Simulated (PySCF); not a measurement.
**CH₆F₂S: geometry relaxation**

System: CH₆F₂S, SMILES CS.F.F.
Method: PBE0-D3(BJ)/def2-SVPD geometry optimisation, gas phase (PySCF 2.14.0).

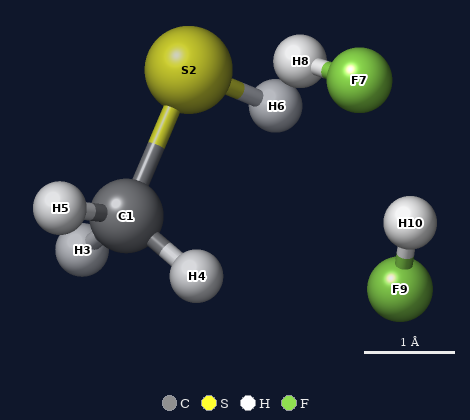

*The input geometry (ball-and-stick view, seen at a tilt; atoms are numbered from 1 in the order of the input).*

### Input
```
{"job": {"xc": "PBE0", "basis": "def2-SVPD", "d3": "d3bj", "grid": 2, "kind": "geom", "shake": 0.01}, "charge": 0, "multiplicity": 1, "parts": [{"atoms": "0-5", "charge": 0, "multiplicity": 1}, {"atoms": "6-7", "charge": 0, "multiplicity": 1}, {"atoms": "8-9", "charge": 0, "multiplicity": 1}]}
C     -0.260574     0.434278     0.470148
S      1.522200     0.694062     0.515049
H     -0.780514     1.424655     0.344674
H     -0.506559    -0.195794    -0.360064
H     -0.564767     0.006152     1.403389
H      1.657457     1.052695    -0.765976
F      2.198627    -2.057829    -0.239365
H      2.110547    -1.164662     0.135425
F      0.386746    -1.690028    -1.997650
H      1.068893    -2.155678    -1.542487
```

The first line tells a small driver script what to run in PySCF; the rest is the geometry in Å.

Command:
```bash
OMP_NUM_THREADS=1 python <driver script> task.json out
```

### What the program printed
```
step   0  E = -638.94790081  max force = 0.035996
step   1  E = -638.95100902  max force = 0.004741
step   2  E = -638.95110113  max force = 0.004522
step   3  E = -638.95168532  max force = 0.001436
step   4  E = -638.95171333  max force = 0.000926
step   5  E = -638.95172763  max force = 0.000446
optimisation converged
```

### Trajectory as extended XYZ (Å, eV, eV/Å), 6 frames, from step=0 to step=5
```
10
Properties=species:S:1:pos:R:3:forces:R:3 step=0 energy=-17386.65798
C    -0.2606    0.4343    0.4702   -0.2202   1.8510  -0.4355
S     1.5222    0.6941    0.5151    0.2845   0.0391   0.4921
H    -0.7805    1.4247    0.3447    0.3951  -0.7585   0.1638
H    -0.5066   -0.1958   -0.3601   -0.2875  -0.7011  -0.5818
H    -0.5648    0.0062    1.4034   -0.2062  -0.4634   0.7724
H     1.6575    1.0527   -0.7660    0.0829   0.1152  -0.3573
F     2.1986   -2.0578   -0.2394    0.1722   0.0790   0.2171
H     2.1105   -1.1647    0.1354   -0.1463  -0.3228  -0.2836
F     0.3867   -1.6900   -1.9976    0.1957  -0.3395  -0.0007
H     1.0689   -2.1557   -1.5425   -0.2702   0.5010   0.0134
10
Properties=species:S:1:pos:R:3:forces:R:3 step=1 energy=-17386.74255
C    -0.2549    0.4428    0.4401    0.0787  -0.2187   0.0069
S     1.5391    0.7181    0.5187    0.0095   0.0257  -0.1004
H    -0.7751    1.3926    0.3335   -0.1381   0.2438  -0.0186
H    -0.5092   -0.2307   -0.3872   -0.0023  -0.0185   0.0149
H    -0.5452   -0.0199    1.3921    0.0247  -0.0019  -0.0242
H     1.7083    1.1085   -0.7685   -0.0002   0.0045   0.1054
F     2.2101   -2.0581   -0.2230   -0.1260   0.1372  -0.0377
H     2.0713   -1.1613    0.1086    0.1097  -0.0660   0.0409
F     0.3862   -1.8751   -2.0725    0.0415   0.1207   0.1179
H     1.0653   -1.9721   -1.4310    0.0025  -0.2269  -0.1050
10
Properties=species:S:1:pos:R:3:forces:R:3 step=2 energy=-17386.74506
C    -0.2613    0.4452    0.4337   -0.0076   0.0084  -0.0303
S     1.5323    0.7282    0.5142    0.0048   0.0884   0.0713
H    -0.7917    1.4004    0.3312    0.0244  -0.0317   0.0125
H    -0.5141   -0.2310   -0.3919    0.0288  -0.0099  -0.0031
H    -0.5433   -0.0219    1.3853    0.0004   0.0054   0.0034
H     1.7070    1.1336   -0.7634    0.0011  -0.0112   0.0030
F     2.1598   -2.0346   -0.2533    0.2326  -0.1413   0.1734
H     2.1149   -1.1555    0.1403   -0.1699   0.0105  -0.1764
F     0.3869   -1.8174   -2.0364   -0.1021  -0.0267  -0.1240
H     1.0826   -2.0735   -1.4618   -0.0126   0.1081   0.0702
10
Properties=species:S:1:pos:R:3:forces:R:3 step=3 energy=-17386.76096
C    -0.2572    0.4475    0.4351   -0.0365   0.0738  -0.0151
S     1.5329    0.7476    0.5287    0.0094  -0.0622  -0.0114
H    -0.7944    1.3996    0.3316    0.0185  -0.0664   0.0064
H    -0.4994   -0.2302   -0.3926    0.0199   0.0041   0.0005
H    -0.5409   -0.0228    1.3846   -0.0035   0.0008   0.0048
H     1.7116    1.1455   -0.7502    0.0005   0.0267  -0.0049
F     2.1979   -2.0544   -0.2217   -0.0173   0.0612   0.0086
H     2.0872   -1.1554    0.1083    0.0044  -0.0466  -0.0194
F     0.3793   -1.8197   -2.0461    0.0323  -0.0183   0.0283
H     1.0720   -2.0623   -1.4612   -0.0278   0.0270   0.0021
10
Properties=species:S:1:pos:R:3:forces:R:3 step=4 energy=-17386.76172
C    -0.2557    0.4435    0.4314    0.0060  -0.0181  -0.0049
S     1.5368    0.7303    0.5224   -0.0105   0.0224   0.0052
H    -0.7894    1.3949    0.3286   -0.0014   0.0142  -0.0019
H    -0.4989   -0.2327   -0.3969   -0.0003  -0.0029  -0.0034
H    -0.5415   -0.0260    1.3808    0.0020  -0.0018  -0.0027
H     1.7131    1.1488   -0.7508    0.0022   0.0094   0.0081
F     2.1967   -2.0519   -0.2236   -0.0065  -0.0476  -0.0250
H     2.0839   -1.1540    0.1059    0.0050   0.0297   0.0061
F     0.3814   -1.8264   -2.0459   -0.0102   0.0089   0.0063
H     1.0703   -2.0501   -1.4499    0.0139  -0.0141   0.0121
10
Properties=species:S:1:pos:R:3:forces:R:3 step=5 energy=-17386.76211
C    -0.2556    0.4438    0.4288    0.0080  -0.0185  -0.0023
S     1.5355    0.7367    0.5254    0.0035  -0.0056  -0.0002
H    -0.7915    1.3939    0.3267   -0.0078   0.0171  -0.0034
H    -0.4945   -0.2319   -0.4011   -0.0008  -0.0016  -0.0031
H    -0.5419   -0.0279    1.3770    0.0008  -0.0021  -0.0039
H     1.7141    1.1613   -0.7455    0.0006   0.0077   0.0072
F     2.1933   -2.0551   -0.2270    0.0027  -0.0006   0.0025
H     2.0860   -1.1560    0.1021    0.0029   0.0072  -0.0015
F     0.3815   -1.8253   -2.0407   -0.0229   0.0089  -0.0082
H     1.0710   -2.0517   -1.4464    0.0129  -0.0126   0.0128
```

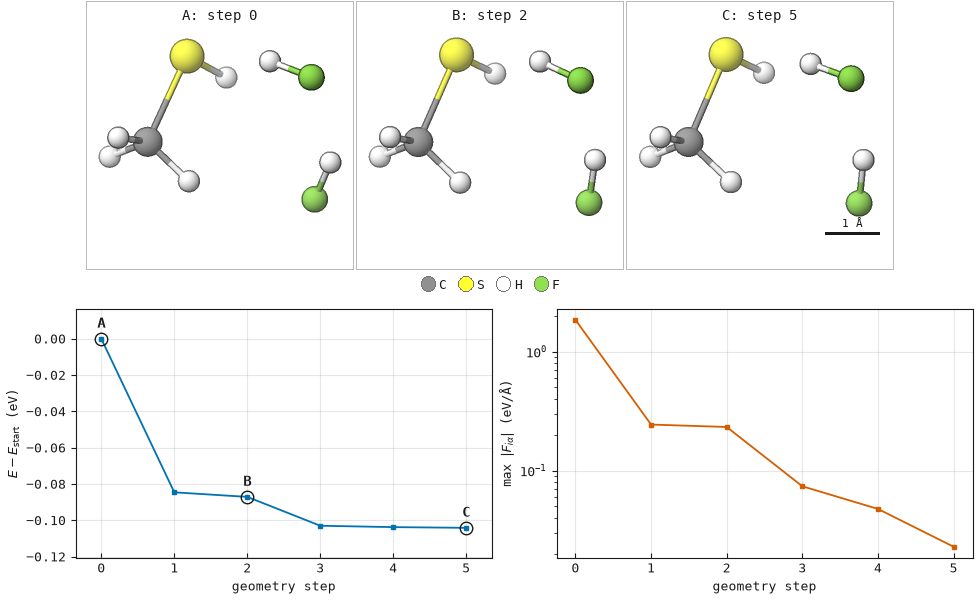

*Frames of the relaxation (ball-and-stick view, seen at a tilt) above the curves, on which the letters mark them (steps are counted from 0).*

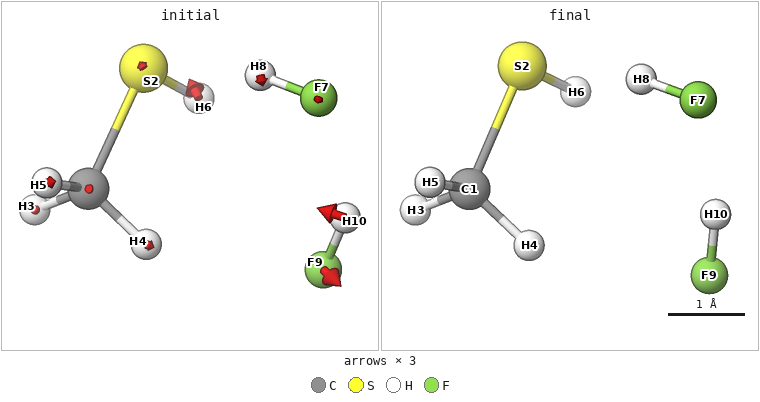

*Before (left) and after (right) the relaxation, at one scale (ball-and-stick view, seen at a tilt). The red arrows give the displacements, magnified 3 times.*

The largest moves after the best rigid fit, 0.14 Å, are those of F9 and H10. Largest moves by element: H 0.14 Å, F 0.14 Å, S 0.04 Å, C 0.03 Å. Among the contacts that change: C1–H3 1.126 → 1.096 Å, C1–H4 1.071 → 1.097 Å, C1–S2 1.802 → 1.817 Å, S2–H6 1.337 → 1.352 Å. Among the angles that change: H4–C1–H5 112.0° → 109.4°, S2–C1–H5 108.5° → 106.3°. The energy falls by 0.104 eV in 5 geometry steps. The largest force component goes from 1.9 to 0.023 eV/Å. (Atoms are counted from 1 in the order of the input.)

### Key numbers

- outcome: converged
- total energy: −638.951728 hartree
- dipole moment: 3.14 D
- point group: C1
- hardware: 1 CPU thread, shared host
- wall time: 49 s
- peak memory: 0.58 GiB

Hardware used: one thread of Arm Neoverse V1. The machine was shared with other jobs.
